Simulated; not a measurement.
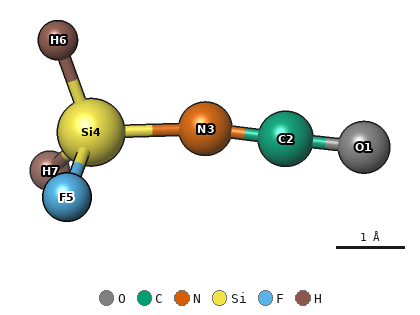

The starting structure (ball-and-stick view, seen at a tilt; atoms are numbered from 1 in the order of the input). Bond lengths as drawn: C–N 1.19 Å, C–O 1.16 Å, F–Si 1.59 Å, H–Si 1.47 to 1.48 Å and N–Si 1.69 Å.

# Geometry relaxation of CH₂FNOSi

- system: CH₂FNOSi, SMILES O=C=N[SiH2]F
- method: HF/6-31G*, RHF

The geometry comes from this level: PBE0-D4/def2-TZVP. Figures and captions count atoms from 1; the log counts them from 0 in places.

**The input**
```yaml
crystal:
  periodic: [false, false, false]
  atoms:
    - {symbol: O, position_ang: [-0.573800, -2.908000, -0.552000]}
    - {symbol: C, position_ang: [-0.306900, -1.816900, -0.256100]}
    - {symbol: "N", position_ang: [-0.019000, -0.706200, 0.076100]}
    - {symbol: Si, position_ang: [0.212100, 0.968300, 0.188900]}
    - {symbol: F, position_ang: [-0.420200, 1.671000, -1.091000]}
    - {symbol: H, position_ang: [-0.490300, 1.470300, 1.384800]}
    - {symbol: H, position_ang: [1.659300, 1.253600, 0.203700]}
basis:
  gaussian: {orbitals: "6-31G*"}
relax: {f_tol: 0.002}
hamiltonian: {xc: hf}
output: {orbitals: {seedname: orbitals}}
```

Hardware: 1 thread of AMD EPYC (Zen 5), 16 GiB of memory available, shared host.

Launch command:
```bash
dft run run.yaml --threads 1 --pin off --max-ram 3480MiB --events-out events.jsonl --progress --plain --runs-dir runs
```

**The program's output**
```
The last accepted step is kept in runs//last_step.txt (removed where the run ends without a failure and the disk answers)
Functional definition: HF
  name "HF"
  exchange = exact_x
  correlation = 0
828 factors; integrals over basis functions are off by at most 6.0e-4 eV
mean field evaluation 1: about -15148.3435 eV, gradient 4.1e1 eV
mean field evaluation 2: about -15148.4285 eV, gradient 4.1e1 eV
mean field evaluation 4: about -15151.6346 eV, gradient 3.2e0 eV
mean field evaluation 8: about -15151.6695 eV, gradient 2.2e-4 eV
mean field -15151.66946161 eV, -556.8135825439 hartree, gradient 2.6e-5 eV, S^2 0.000000; 0 other end points of the search recorded, 0 dependent functions left out
the calculation of the forces begins
reference -15151.66946161 eV, -556.8135825439 hartree; 23, 23 occupied and 60, 60 virtual orbitals, 828 factors
relax step   1: F+E_penalty+E_count = -15151.66946161 eV  Δ(F+E_penalty+E_count) = +0.000e0 eV  max|allowed force component| = 1.489e0 eV/Å  Δτ_max = 0.0000 Å  (35 SCF iters, accepted)
these checks for a lower state are left out or cut short: starts, cluster_reference, orbital_swaps, neighbouring_geometries, increment
828 factors; integrals over basis functions are off by at most 5.9e-4 eV
mean field evaluation 16: about -15151.6914 eV, gradient 3.1e-3 eV
mean field -15151.69135226 eV, -556.8143870102 hartree, gradient 3.0e-5 eV, S^2 0.000000; 0 other end points of the search recorded, 0 dependent functions left out
the calculation of the forces begins
reference -15151.69135226 eV, -556.8143870102 hartree; 23, 23 occupied and 60, 60 virtual orbitals, 828 factors
relax step   2: F+E_penalty+E_count = -15151.69135226 eV  Δ(F+E_penalty+E_count) = -2.189e-2 eV  max|allowed force component| = 1.993e-1 eV/Å  Δτ_max = 0.0175 Å  (35 SCF iters, accepted)
these checks for a lower state are left out or cut short: starts, cluster_reference, orbital_swaps, neighbouring_geometries, increment
828 factors; integrals over basis functions are off by at most 5.8e-4 eV
mean field -15151.69207957 eV, -556.8144137386 hartree, gradient 1.3e-5 eV, S^2 0.000000; 0 other end points of the search recorded, 0 dependent functions left out
the calculation of the forces begins
reference -15151.69207957 eV, -556.8144137386 hartree; 23, 23 occupied and 60, 60 virtual orbitals, 828 factors
relax step   3: F+E_penalty+E_count = -15151.69207957 eV  Δ(F+E_penalty+E_count) = -7.273e-4 eV  max|allowed force component| = 8.769e-2 eV/Å  Δτ_max = 0.0029 Å  (29 SCF iters, accepted)
these checks for a lower state are left out or cut short: starts, cluster_reference, orbital_swaps, neighbouring_geometries, increment
828 factors; integrals over basis functions are off by at most 5.8e-4 eV
mean field -15151.69245722 eV, -556.8144276167 hartree, gradient 1.6e-5 eV, S^2 0.000000; 0 other end points of the search recorded, 0 dependent functions left out
the calculation of the forces begins
reference -15151.69245722 eV, -556.8144276167 hartree; 23, 23 occupied and 60, 60 virtual orbitals, 828 factors
relax step   4: F+E_penalty+E_count = -15151.69245722 eV  Δ(F+E_penalty+E_count) = -3.776e-4 eV  max|allowed force component| = 6.919e-2 eV/Å  Δτ_max = 0.0044 Å  (29 SCF iters, accepted)
these checks for a lower state are left out or cut short: starts, cluster_reference, orbital_swaps, neighbouring_geometries, increment
828 factors; integrals over basis functions are off by at most 5.8e-4 eV
mean field evaluation 32: about -15151.5695 eV, gradient 2.4e-2 eV
mean field -15151.69384757 eV, -556.8144787113 hartree, gradient 3.4e-5 eV, S^2 0.000000; 0 other end points of the search recorded, 0 dependent functions left out
the calculation of the forces begins
reference -15151.69384757 eV, -556.8144787113 hartree; 23, 23 occupied and 60, 60 virtual orbitals, 828 factors
relax step   5: F+E_penalty+E_count = -15151.69384757 eV  Δ(F+E_penalty+E_count) = -1.390e-3 eV  max|allowed force component| = 1.897e-1 eV/Å  Δτ_max = 0.0332 Å  (34 SCF iters, accepted)
these checks for a lower state are left out or cut short: starts, cluster_reference, orbital_swaps, neighbouring_geometries, increment
828 factors; integrals over basis functions are off by at most 5.9e-4 eV
mean field -15151.69542146 eV, -556.8145365508 hartree, gradient 3.6e-5 eV, S^2 0.000000; 0 other end points of the search recorded, 0 dependent functions left out
the calculation of the forces begins
reference -15151.69542146 eV, -556.8145365508 hartree; 23, 23 occupied and 60, 60 virtual orbitals, 828 factors
relax step   6: F+E_penalty+E_count = -15151.69542146 eV  Δ(F+E_penalty+E_count) = -1.574e-3 eV  max|allowed force component| = 1.160e-1 eV/Å  Δτ_max = 0.0438 Å  (34 SCF iters, accepted)
these checks for a lower state are left out or cut short: starts, cluster_reference, orbital_swaps, neighbouring_geometries, increment
828 factors; integrals over basis functions are off by at most 5.9e-4 eV
mean field -15151.69592146 eV, -556.8145549252 hartree, gradient 3.3e-5 eV, S^2 0.000000; 0 other end points of the search recorded, 0 dependent functions left out
the calculation of the forces begins
reference -15151.69592146 eV, -556.8145549252 hartree; 23, 23 occupied and 60, 60 virtual orbitals, 828 factors
relax step   7: F+E_penalty+E_count = -15151.69592146 eV  Δ(F+E_penalty+E_count) = -5.000e-4 eV  max|allowed force component| = 1.071e-2 eV/Å  Δτ_max = 0.0326 Å  (34 SCF iters, accepted)
these checks for a lower state are left out or cut short: starts, cluster_reference, orbital_swaps, neighbouring_geometries, increment
828 factors; integrals over basis functions are off by at most 5.9e-4 eV
mean field -15151.69593789 eV, -556.8145555291 hartree, gradient 2.7e-5 eV, S^2 0.000000; 0 other end points of the search recorded, 0 dependent functions left out
the calculation of the forces begins
reference -15151.69593789 eV, -556.8145555291 hartree; 23, 23 occupied and 60, 60 virtual orbitals, 828 factors
relax step   8: F+E_penalty+E_count = -15151.69593789 eV  Δ(F+E_penalty+E_count) = -1.643e-5 eV  max|allowed force component| = 7.098e-3 eV/Å  Δτ_max = 0.0042 Å  (27 SCF iters, accepted)
these checks for a lower state are left out or cut short: starts, cluster_reference, orbital_swaps, neighbouring_geometries, increment
828 factors; integrals over basis functions are off by at most 5.9e-4 eV
mean field -15151.69593944 eV, -556.8145555861 hartree, gradient 1.7e-5 eV, S^2 0.000000; 0 other end points of the search recorded, 0 dependent functions left out
the calculation of the forces begins
reference -15151.69593944 eV, -556.8145555861 hartree; 23, 23 occupied and 60, 60 virtual orbitals, 828 factors
relax step   9: F+E_penalty+E_count = -15151.69593944 eV  Δ(F+E_penalty+E_count) = -1.550e-6 eV  max|allowed force component| = 1.596e-3 eV/Å  Δτ_max = 0.0015 Å  (27 SCF iters, accepted)
828 factors; integrals over basis functions are off by at most 5.9e-4 eV
mean field evaluation 64: about -15151.5706 eV, gradient 5.7e-1 eV
```

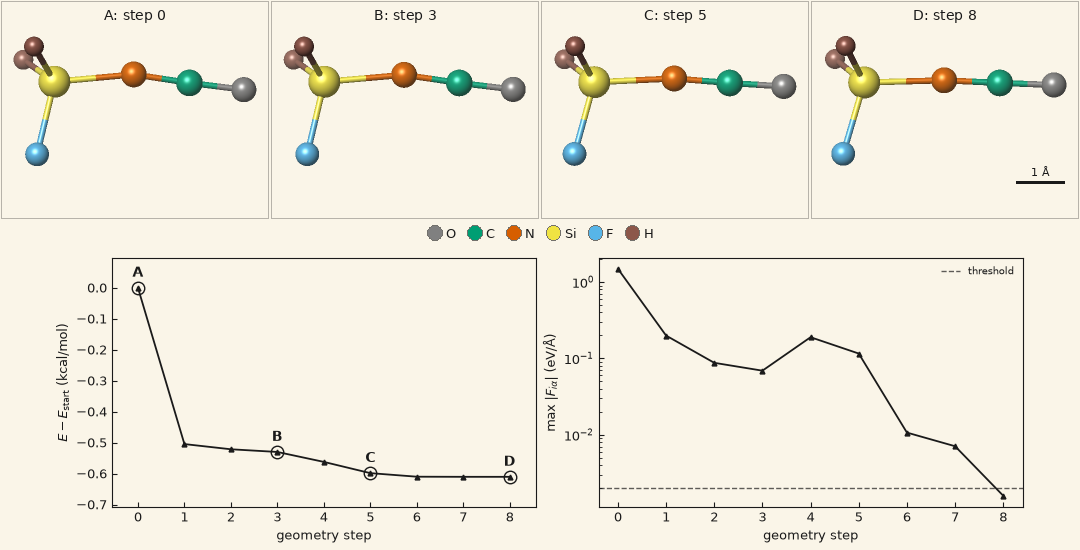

Frames of the relaxation (ball-and-stick view, seen on its broad side) above the curves, on which the letters mark them (the first geometry is step 0 here and step 1 in the log).

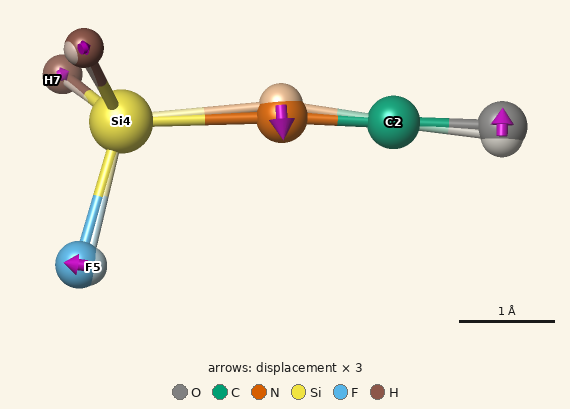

Start (faint) and end (solid) with the displacements as pink arrows, magnified 3 times (ball-and-stick view, seen on its broad side). The two geometries are laid on each other by the best rigid fit. N3 moves most after the best rigid fit: 0.12 Å. Largest moves by element: N 0.12 Å, O 0.10 Å, F 0.08 Å, H 0.04 Å, Si 0.02 Å, C 0.01 Å. Distances before and after: C2–N3 1.195 → 1.181 Å, Si4–H7 1.475 → 1.462 Å, Si4–H6 1.475 → 1.462 Å, O1–C2 1.162 → 1.150 Å. Among the angles that change: C2–N3–Si4 166.0° → 175.7°. Over 8 geometry steps the energy falls by 0.61 kcal/mol. Largest force component: 1.5 eV/Å at the start, 0.0016 eV/Å at the end. (Atoms are counted from 1 in the order of the input.)

```
mean field -15151.69593944 eV, -556.8145555861 hartree, gradient 1.7e-5 eV, S^2 0.000000; 1 other end points of the search recorded, 0 dependent functions left out
the calculation of the forces begins
reference -15151.69593944 eV, -556.8145555861 hartree; 23, 23 occupied and 60, 60 virtual orbitals, 828 factors
Total energy: -15151.69593944 eV, -556.8145555861 hartree
Atom 0 at    -0.531257    -2.932824    -0.464081 Å, force     0.000247     0.000940     0.000265 eV/Å
Atom 1 at    -0.308447    -1.823168    -0.257748 Å, force    -0.000395    -0.001596    -0.000296 eV/Å
Atom 2 at    -0.073813    -0.687279    -0.034531 Å, force     0.000231     0.000871     0.000069 eV/Å
Atom 3 at     0.205904     0.975743     0.175224 Å, force    -0.000615    -0.000162    -0.000929 eV/Å
Atom 4 at    -0.400687     1.749111    -1.069058 Å, force     0.000284    -0.000181     0.000508 eV/Å
Atom 5 at    -0.476929     1.430307     1.385156 Å, force     0.000075     0.000061     0.000222 eV/Å
Atom 6 at     1.646428     1.220210     0.219438 Å, force     0.000173     0.000068     0.000161 eV/Å
Dipole moment:     0.182419     0.253260     0.286653 e Å
```

**Trajectory as extended XYZ (Å, eV, eV/Å), 9 frames, from step=1 to step=9**
```
7
Properties=species:S:1:pos:R:3:forces:R:3 step=1 energy=-15151.66946
O    -0.5738   -2.9080   -0.5520    0.3405   1.3963   0.3760
C    -0.3069   -1.8169   -0.2561    0.0067  -0.1149   0.0370
N    -0.0190   -0.7062    0.0761   -0.3941  -1.4892  -0.4612
Si    0.2121    0.9683    0.1889    0.0994   0.4479   0.0956
F    -0.4202    1.6710   -1.0910    0.0653  -0.1040   0.1381
H    -0.4903    1.4703    1.3848    0.1708  -0.0909  -0.2184
H     1.6593    1.2536    0.2037   -0.2886  -0.0451   0.0330
7
Properties=species:S:1:pos:R:3:forces:R:3 step=2 energy=-15151.69135
O    -0.5698   -2.8916   -0.5476   -0.0296  -0.1003  -0.0372
C    -0.3062   -1.8121   -0.2557    0.0104  -0.0705   0.0352
N    -0.0218   -0.7128    0.0720   -0.0152   0.0844  -0.0463
Si    0.2108    0.9648    0.1871    0.0276   0.1993   0.0146
F    -0.4208    1.6661   -1.0913    0.0340  -0.0705   0.0748
H    -0.4770    1.4657    1.3781    0.0141  -0.0239  -0.0357
H     1.6460    1.2518    0.2117   -0.0414  -0.0184  -0.0055
7
Properties=species:S:1:pos:R:3:forces:R:3 step=3 energy=-15151.69208
O    -0.5697   -2.8931   -0.5470   -0.0103  -0.0249  -0.0152
C    -0.3063   -1.8126   -0.2558    0.0272   0.0015   0.0532
N    -0.0223   -0.7116    0.0707   -0.0400  -0.0241  -0.0726
Si    0.2117    0.9673    0.1883    0.0031   0.0877  -0.0093
F    -0.4202    1.6658   -1.0900    0.0181  -0.0351   0.0394
H    -0.4774    1.4650    1.3774    0.0034  -0.0028   0.0009
H     1.6455    1.2512    0.2109   -0.0015  -0.0022   0.0037
7
Properties=species:S:1:pos:R:3:forces:R:3 step=4 energy=-15151.69246
O    -0.5690   -2.8956   -0.5450   -0.0009   0.0097  -0.0039
C    -0.3067   -1.8137   -0.2563    0.0291   0.0189   0.0530
N    -0.0242   -0.7111    0.0668   -0.0369  -0.0124  -0.0692
Si    0.2119    0.9695    0.1882    0.0023  -0.0209   0.0093
F    -0.4196    1.6666   -1.0891   -0.0009   0.0006  -0.0019
H    -0.4766    1.4650    1.3778   -0.0041   0.0028   0.0106
H     1.6454    1.2515    0.2120    0.0115   0.0013   0.0021
7
Properties=species:S:1:pos:R:3:forces:R:3 step=5 energy=-15151.69385
O    -0.5575   -2.9050   -0.5210   -0.0095  -0.0503  -0.0078
C    -0.3062   -1.8147   -0.2551   -0.0274  -0.1516  -0.0227
N    -0.0383   -0.7031    0.0379    0.0201   0.1897   0.0014
Si    0.2097    0.9729    0.1834    0.0105  -0.0543   0.0285
F    -0.4144    1.6920   -1.0841   -0.0085   0.0158  -0.0185
H    -0.4776    1.4514    1.3798   -0.0078   0.0269   0.0181
H     1.6455    1.2386    0.2136    0.0226   0.0238   0.0010
7
Properties=species:S:1:pos:R:3:forces:R:3 step=6 energy=-15151.69542
O    -0.5436   -2.9218   -0.4907   -0.0158  -0.0388  -0.0216
C    -0.3084   -1.8203   -0.2582    0.0033  -0.0755   0.0200
N    -0.0575   -0.6957   -0.0008    0.0119   0.1160   0.0005
Si    0.2084    0.9733    0.1807   -0.0090   0.0065  -0.0194
F    -0.4063    1.7223   -1.0747   -0.0037   0.0003  -0.0065
H    -0.4777    1.4430    1.3823    0.0029  -0.0040   0.0156
H     1.6463    1.2313    0.2158    0.0103  -0.0045   0.0114
7
Properties=species:S:1:pos:R:3:forces:R:3 step=7 energy=-15151.69592
O    -0.5331   -2.9313   -0.4683    0.0046   0.0057   0.0075
C    -0.3081   -1.8230   -0.2570   -0.0060  -0.0016  -0.0107
N    -0.0715   -0.6883   -0.0294   -0.0010  -0.0073  -0.0012
Si    0.2062    0.9755    0.1758   -0.0017   0.0071  -0.0035
F    -0.4015    1.7461   -1.0700    0.0027  -0.0063   0.0056
H    -0.4773    1.4318    1.3847    0.0021   0.0011   0.0005
H     1.6465    1.2213    0.2187   -0.0007   0.0012   0.0017
7
Properties=species:S:1:pos:R:3:forces:R:3 step=8 energy=-15151.69594
O    -0.5317   -2.9325   -0.4651   -0.0007  -0.0056  -0.0002
C    -0.3084   -1.8232   -0.2576    0.0008   0.0071   0.0003
N    -0.0732   -0.6876   -0.0332   -0.0004   0.0009  -0.0011
Si    0.2059    0.9757    0.1753    0.0001  -0.0014   0.0002
F    -0.4008    1.7484   -1.0693   -0.0003  -0.0013  -0.0001
H    -0.4769    1.4308    1.3850   -0.0005   0.0003   0.0009
H     1.6463    1.2206    0.2193    0.0010   0.0001   0.0001
7
Properties=species:S:1:pos:R:3:forces:R:3 step=9 energy=-15151.69594
O    -0.5313   -2.9328   -0.4641    0.0002   0.0009   0.0003
C    -0.3084   -1.8232   -0.2577   -0.0004  -0.0016  -0.0003
N    -0.0738   -0.6873   -0.0345    0.0002   0.0009   0.0001
Si    0.2059    0.9757    0.1752   -0.0006  -0.0002  -0.0009
F    -0.4007    1.7491   -1.0691    0.0003  -0.0002   0.0005
H    -0.4769    1.4303    1.3852    0.0001   0.0001   0.0002
H     1.6464    1.2202    0.2194    0.0002   0.0001   0.0002
```

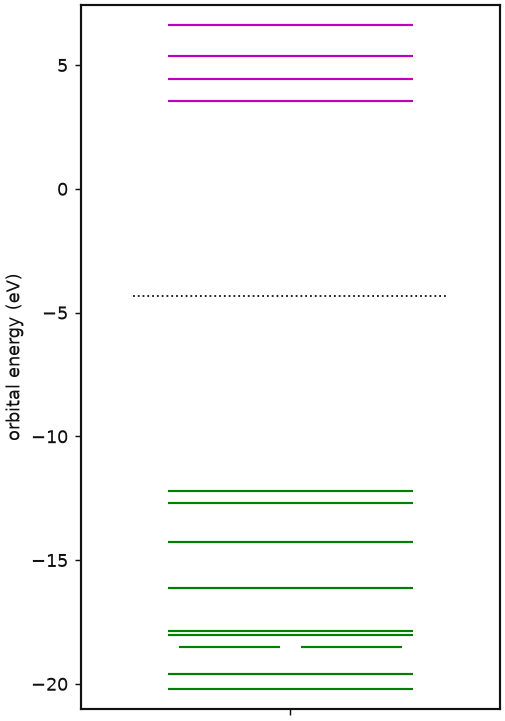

Orbital energies near the frontier; the dotted line parts filled from empty levels, and levels within 0.02 eV of each other stand side by side. Highest filled −12.22 eV, lowest empty 3.54 eV, 15.76 eV apart.

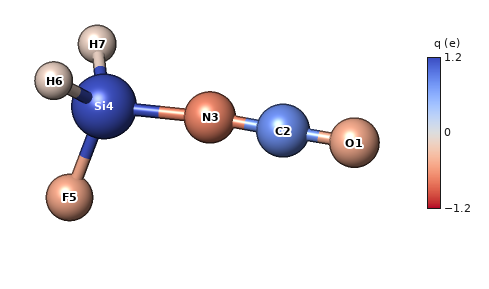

Mulliken charges, as the colour of each atom (ball-and-stick view, seen at a tilt; atoms are numbered from 1 in the order of the input; Mulliken charges depend strongly on the basis). By element: O −0.47, C +0.80, N −0.70, Si +1.16, F −0.49 and H −0.15 e.

**Results in brief**

```tsv
quantity	value
outcome	converged
total energy	−556.814556 hartree
basis functions	83
largest force	0.002 eV/Å
SCF solution under orbital rotations	stable
HOMO	−12.22 eV
LUMO	3.54 eV
dipole moment	2.04 D
wall time	8.4 s
peak memory	0.18 GiB
```
